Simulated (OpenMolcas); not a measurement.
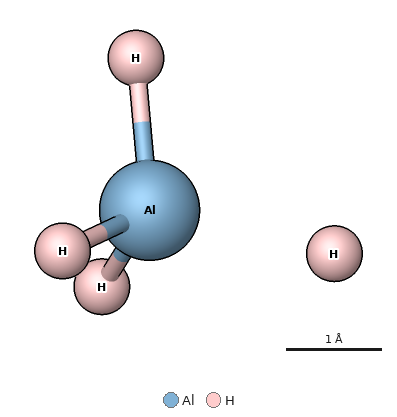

*The input geometry (ball-and-stick view, seen at a tilt). Sticks mark near contacts.*

## Single-point calculation of AlH4 (charge −1)

- system: AlH4, charge −1
- method: NEVPT2/STO-3G (OpenMolcas 26.06)

A bond length was changed on purpose from its optimised value.

Input
```
&GATEWAY
  BasLib=$CurrDir
  Coord
  5
  angstrom
  Al       0.050936       0.129361       0.381337
  H        1.494466      -0.374969       0.938827
  H       -1.132014      -0.475199       1.321547
  H       -0.203840      -0.517130      -1.530710
  H       -0.005714       1.755151       0.418667
  Basis=STO-3G
  Group=NoSym

&SEWARD

&RASSCF
  FileOrb=$CurrDir/step2.RasOrb
  Spin=1
  Nactel=2 0 0
  Inactive=8
  Ras2=2
  OrbListing=Nothing
  OrbAppear=Compact

&CASPT2
  SC-NEVPT2
  Frozen=5
```

Hardware: 1 thread of Arm Neoverse V1, 24 GiB of memory available, shared host.

Command:
```bash
export MOLCAS_MEM=1860
pymolcas step4.input > step4.log
```

Output
```
--- Start Module: gateway ---

                                              &GATEWAY

                       available to each process: 1.9 GB of memory, 1 thread

 Basis Set     1 Label: AL.STO-3G
 Basis set is read from library:.
 basistype.tbl is not found

 Basis Set     2 Label: H.STO-3G
 Basis set is read from library:.
 basistype.tbl is not found

++    Symmetry information:
      ---------------------

                    Character Table for C1

                             E
                    a        1  x, y, xy, Rz, z, xz, Ry, yz, Rx, I
--

++    Basis set information:
      ----------------------

      Basis set label: AL.STO-3G.........

      Electronic valence basis set:
      ------------------
      Associated Effective Charge  13.000000 au
      Associated Actual Charge     13.000000 au
      Nuclear Model: Point charge

      Shell  nPrim  nBasis  Cartesian Spherical Contaminant
         s       9       3        X
         p       6       2        X

      Basis set label: H.STO-3G.........

      Electronic valence basis set:
      ------------------
      Associated Effective Charge   1.000000 au
      Associated Actual Charge      1.000000 au
      Nuclear Model: Point charge

      Shell  nPrim  nBasis  Cartesian Spherical Contaminant
         s       3       1        X
--

++    Molecular structure info:
      -------------------------

                    ************************************************
                    **** Cartesian Coordinates / bohr, angstrom ****
                    ************************************************

     Center  Label                x              y              z                     x              y              z
        1      AL1              0.096255       0.244457       0.720622              0.050936       0.129361       0.381337
        2      H2               2.824131      -0.708589       1.774126              1.494466      -0.374969       0.938827
        3      H3              -2.139196      -0.897996       2.497362             -1.132014      -0.475199       1.321547
        4      H4              -0.385202      -0.977234      -2.892623             -0.203840      -0.517130      -1.530710
        5      H5              -0.010798       3.316755       0.791166             -0.005714       1.755151       0.418667

                    ***************************************
                    *    InterNuclear Distances / bohr    *
                    ***************************************

               1 AL1           2 H2            3 H3            4 H4            5 H5
    1 AL1      0.000000
    2 H2       3.075626        0.000000
    3 H3       3.075589        5.019320        0.000000
    4 H4       3.844460        5.670144        5.668749        0.000000
    5 H5       3.074972        5.020600        5.020489        5.669993        0.000000

                    *******************************************
                    *    InterNuclear Distances / angstrom    *
                    *******************************************

               1 AL1           2 H2            3 H3            4 H4            5 H5
    1 AL1      0.000000
    2 H2       1.627551        0.000000
    3 H3       1.627531        2.656110        0.000000
    4 H4       2.034400        3.000511        2.999773        0.000000
    5 H5       1.627205        2.656787        2.656728        3.000431        0.000000
--

            Nuclear Potential Energy             17.18951453 au

--- Stop Module: gateway /rc=_RC_ALL_IS_WELL_ ---

--- Start Module: seward ---

                                              &SEWARD

                       available to each process: 1.9 GB of memory, 1 thread

               SEWARD will generate:
                  Multipole Moment integrals up to order  2
                  Kinetic Energy integrals
                  Nuclear Attraction integrals (point charge)
                  One-Electron Hamiltonian integrals
                  Velocity integrals
                  Orbital angular momentum around (  0.0931   0.2365   0.6975 )
                  Velocity quadrupole around (  0.0931   0.2365   0.6975 )
                  Two-Electron Repulsion integrals

                   Integrals are discarded if absolute value <: 1.00E-14
                   Integral cutoff threshold is set to       <: 1.00E-16

            Nuclear Potential Energy             17.18951453 au

      Basis set specifications :
      Symmetry species         a
      Basis functions           13

--- Stop Module: seward /rc=_RC_ALL_IS_WELL_ ---

--- Start Module: rasscf ---

                                              &RASSCF

                       available to each process: 1.9 GB of memory, 1 thread

      Header of the ONEINT file:
      --------------------------

      OrdInt status: non-squared

      Cartesian coordinates in angstrom:
      -----------------------------------------------------
      No.  Label        X            Y            Z
      -----------------------------------------------------
       1   AL1        0.05093600   0.12936100   0.38133700
       2   H2         1.49446600  -0.37496900   0.93882700
       3   H3        -1.13201400  -0.47519900   1.32154700
       4   H4        -0.20384000  -0.51713000  -1.53071000
       5   H5        -0.00571400   1.75515100   0.41866700
      -----------------------------------------------------
      Nuclear repulsion energy =   17.18951453

++    Wave function specifications:
      -----------------------------

      Number of closed shell electrons          16
      Number of electrons in active shells       2
      Max number of holes in RAS1 space          0
      Max nr of electrons in RAS3 space          0
      Number of inactive orbitals                8
      Number of active orbitals                  2
      Number of secondary orbitals               3
      Spin quantum number                      0.0
      State symmetry                             1
--

++    Orbital specifications:
      -----------------------

      Symmetry species                           1
                                                 a
      Frozen orbitals                            0
      Inactive orbitals                          8
      Active orbitals                            2
      RAS1 orbitals                              0
      RAS2 orbitals                              2
      RAS3 orbitals                              0
      Secondary orbitals                         3
      Deleted orbitals                           0
      Number of basis functions                 13
--

++    CI expansion specifications:
      ----------------------------

      Number of CSFs                             3
      Number of spin combinations                3
      Number of determinants                     4
      Number of root(s) required                 1
      Root chosen for geometry opt.              1
      CI root used                               1

      highest root included in the CI            1
      max. size of the explicit Hamiltonian      3
--

++    Optimization specifications:
      ----------------------------

      RASSCF algorithm: Conventional
      Maximum number of macro iterations       200
      Maximum number of SX iterations          100
      Threshold for RASSCF energy            1.000E-08
      Threshold for max MO rotation          1.000E-01
      Threshold for max BLB element          1.000E-04
      Level shift parameter                  5.000E-01
      Make Quasi-Newton update
--

      The MO-coefficients are taken from the file:
      step2.RasOrb
      Title: RASSCF average (pseudo-natural) orbitals

      Total molecular charge   -1.00

      ************************************************************************************************************************
      *                                            Wave function control section                                             *
      ************************************************************************************************************************

                                         RASSCF iterations: Energy and convergence statistics
                                         ----------------------------------------------------

          iter iter root      energy       change     param      element    value   shift minimum  type update hh:mm:ss
 Nr of preliminary CI iterations:   1
        1   1    2    1  -241.10759723    0.00E+00   1.09E-06    6  10 1  4.65E-07   0.00   0.00    SX    NO    0:00:00
        2   1    2    1  -241.10759723   -6.82E-13   3.97E-07    6  11 1  7.60E-08   0.00   0.00    SX    NO    0:00:00
        3   1    1    1  -241.10759723    0.00E+00   0.00E+00    6  11 1  2.52E-08   0.00   0.00    SX    NO    0:00:00
        4   1    1    1  -241.10759723   -1.99E-13   0.00E+00    6  11 1  2.61E-08   0.00   0.00    SX    NO    0:00:00
      Convergence after  4 iterations
        5   1    1    1  -241.10759723    1.99E-13   0.00E+00    6  11 1  2.61E-08   0.00   0.00    SX    NO    0:00:00

      ************************************************************************************************************************
                                                      Wave function printout:
                       occupation of active orbitals, and spin coupling of open shells (u,d: Spin up or down)
      ************************************************************************************************************************

      Note: transformation to natural orbitals
      has been made, which may change the order of the CSFs.

      printout of CI-coefficients larger than  0.05 for root  1
      energy=    -241.107597
      conf/sym  11     Coeff  Weight
             1  20   0.98760 0.97536
             3  02  -0.15698 0.02464

      Natural orbitals and occupation numbers for root  1
      sym 1:   1.950716   0.049284

      ************************************************************************************************************************
      *                                                    Final results                                                     *
      ************************************************************************************************************************

++    Final optimization conditions:
      ------------------------------

      Average CI energy                            -241.10759723
      RASSCF energy for state  1                   -241.10759723
      Super-CI energy                                 0.00000000
      RASSCF energy change                            0.00000000
      Max change in MO coefficients               0.000E+00
      Max non-diagonal density matrix element     0.000E+00
      Maximum BLB matrix element                  2.610E-08
      (orbital pair   6,  11 in symmetry   1)
      Norm of electronic gradient            4.055E-08
--

      Final state energy(ies):
      ------------------------

::    RASSCF root number  1 Total energy:   -241.10759723
      Von Neumann Entropy (Root   1) =  0.16677

      Mulliken population analysis for root number:  1
      -----------------------------------------------

++    Molecular charges:
      ------------------

      Mulliken charges per centre
      ---------------------------

                AL1     H2      H3      H4      H5
      Total   12.3635  1.4104  1.4104  1.4054  1.4103

      N-E      0.6365 -0.4104 -0.4104 -0.4054 -0.4103

      Total electronic charge=   18.000000

      Total            charge=   -1.000000
--

      Expectation values of various properties for root number:  1
      -----------------------------------------------------------

++    Molecular properties:
      ---------------------

      Charge (e):
                      =   -1.0000
      Dipole Moment (debye):
      Origin of the operator (angstrom)=    0.0493    0.1251    0.3691
                   X=  9.2736E-02               Y=  2.3700E-01               Z=  6.8602E-01           Total=  7.3170E-01
      Center of Charge (angstrom)
                     X=    0.02997655               Y=    0.07580725               Z=    0.22625999
      Quadrupole Moment (debye*angstrom):
      Origin of the operator (angstrom)=    0.0493    0.1251    0.3691
                  XX= -1.9114E+01              XY= -9.5879E-02              XZ= -2.8443E-01              YY= -1.9320E+01
                  YZ= -7.1580E-01              ZZ= -2.1197E+01
      In traceless form (debye*angstrom)
                  XX=  1.1448E+00              XY= -1.4382E-01              XZ= -4.2665E-01              YY=  8.3475E-01
                  YZ= -1.0737E+00              ZZ= -1.9795E+00
--

      Average orbitals are written to the RASORB file
      Natural orbitals for root   1 are written to the RASORB.1 file
      Spin density orbitals for root   1 are written to the SPDORB.1 file

--- Stop Module: rasscf /rc=_RC_ALL_IS_WELL_ ---

--- Start Module: caspt2 ---

                                              &CASPT2

                       available to each process: 1.9 GB of memory, 1 thread

 ###############################################################################
 ###    WARNING: User changed nr of frozen orbitals.                         ###
 ###############################################################################

++    Wave function specifications:
      -----------------------------

      Number of closed shell electrons           6
      Number of electrons in active shells       2
      Max number of holes in RAS1 space          0
      Max number of electrons in RAS3 space      0
      Number of inactive orbitals                3
      Number of active orbitals                  2
      Number of secondary orbitals               3
      Spin quantum number                      0.0
      State symmetry                             1
      Number of CSFs                             3
      Number of CASSCF root(s) available         1
      NEVPT2 state passed to geometry opt.       1
      A file JOBMIX will be created
      This is a CASSCF or RASSCF reference function
--

++    Orbital specifications:
      -----------------------

      Symmetry species                           1
                                                 a
      Frozen orbitals                            5
      Inactive orbitals                          3
      Active orbitals                            2
      Secondary orbitals                         3
      Deleted orbitals                           0
      Number of basis functions                 13
--

++    NEVPT2 specifications:
      ----------------------

      Type of calculation                        SS-NEVPT2
      Internal contraction for energies          partially and strongly contracted
                                                 (PC-NEVPT2 and SC-NEVPT2)
      Denominator threshold for SC-NEVPT2        1.00E-09
      Fock operator                              state-specific
      0th-order Hamiltonian                      DYALL
      IPEA shift                                 0.00
      Real shift                                 0.00
      Imaginary shift                            0.00
      The input orbitals will be transformed to quasi-canonical
--

--------------------------------------------------------------------------------
 Estimated memory requirements:
  POLY3 :                   250070
  RHS:                      250308
  SIGMA :                   250288
  PRPCTL:                        0
 Available workspace:    232491546

++ NEVPT2 computation for group   1

********************************************************************************
 Multi-State initialization phase begins for group   1
--------------------------------------------------------------------------------
********************************************************************************
 Compute H0 matrices for state    1
--------------------------------------------------------------------------------
--------------------------------------------------------------------------------
 H0 matrices have been computed.

********************************************************************************
  NEVPT2 EQUATION SOLUTION
--------------------------------------------------------------------------------

  Total nr of NEVPT2 parameters:
   Before reduction:         315
   After  reduction:         213

 Variance of |WF0>:       0.0616501436
-----------------------------------------------------------------------------------------------------------------------------

  FINAL PC-NEVPT2 RESULT:

      Reference energy:        -241.1075972342
      E2 (Non-variational):      -0.0320023164
      E2 (Variational):          -0.0320023164
      Total energy:            -241.1395995506
      Residual norm:              0.0000000000
      Reference weight:           0.98354

      Contributions to the PC-NEVPT2 correlation energy
      Active & Virtual Only:         -0.0000448108
      One Inactive Excited:          -0.0021726319
      Two Inactive Excited:          -0.0297848738

  FINAL SC-NEVPT2 RESULT:

      Reference energy:        -241.1075972342
      E2 (Non-variational):      -0.0319958005
      E2 (Variational):          -0.0319958005
      Total energy:            -241.1395930347
      Residual norm:              0.0000000000
      Reference weight:           0.98355

      Contributions to the SC-NEVPT2 correlation energy
      Active & Virtual only:         -0.0000448108
      One Inactive Excited:          -0.0021675979
      Two Inactive Excited:          -0.0297833919

   (Skip denominator check etc. with SC-NEVPT2 wavefunction)

   (Skipping property calculation,
    use PROP keyword to activate)
--

  Total SC-NEVPT2 energies:
::    SC-NEVPT2 Root  1     Total energy:   -241.13959303

  A NEW JOBIPH FILE NAMED 'JOBMIX' IS PREPARED.
********************************************************************************
--- Stop Module: caspt2 /rc=_RC_ALL_IS_WELL_ ---

.##################.
.# Happy landing! #.
.##################.

    Timing: Wall=1.42 User=0.94 System=0.44
```

Results in brief

| quantity | value |
| --- | --- |
| outcome | converged |
| total energy | −241.139593 hartree |
| basis functions | 13 |
| wall time | 1.7 s |
| peak memory | 0.37 GiB |
